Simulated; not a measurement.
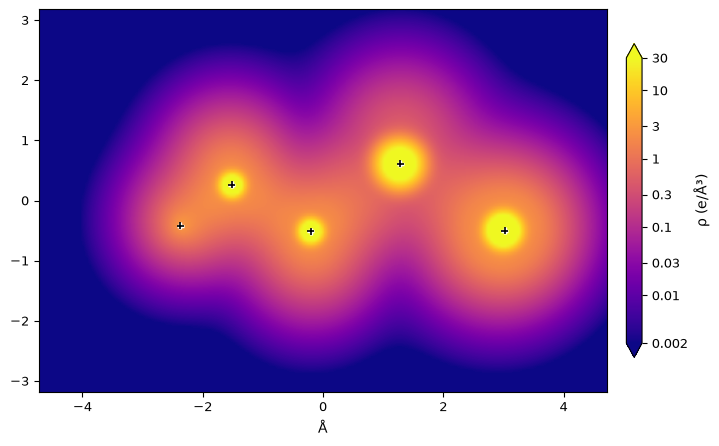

The total electron density on a plane through atoms (crosses mark nuclei in the plane).

All numbers below come from an electronic-structure code, RKS PBE0-D4/def2-TZVPP.

Candidates:
A. C$_{2}$H$_{7}$ClSi
B. CH$_{4}$Cl$_{3}$Ga
C. C$_{2}$H$_{7}$Si···H···H···HSe

Question: Which candidate gave the map?

Answer: Candidate A: C$_{2}$H$_{7}$ClSi on the plane of atoms Si1, C2 and C3, which holds Si, C, Cl and H. C–C (1.53 Å): ρ is about 1.6 e/Å³ halfway. C–Si (1.86 Å): ρ at the midpoint is about 1 e/Å³.

Cost: 3 timed runs behind this (PBE0-D4/def2-TZVPP) took 1.4 to 2.7 s of wall time each, on 4 to 8 threads of Arm Neoverse V2 or Intel Xeon 6975P-C. Shared hosts; development build.
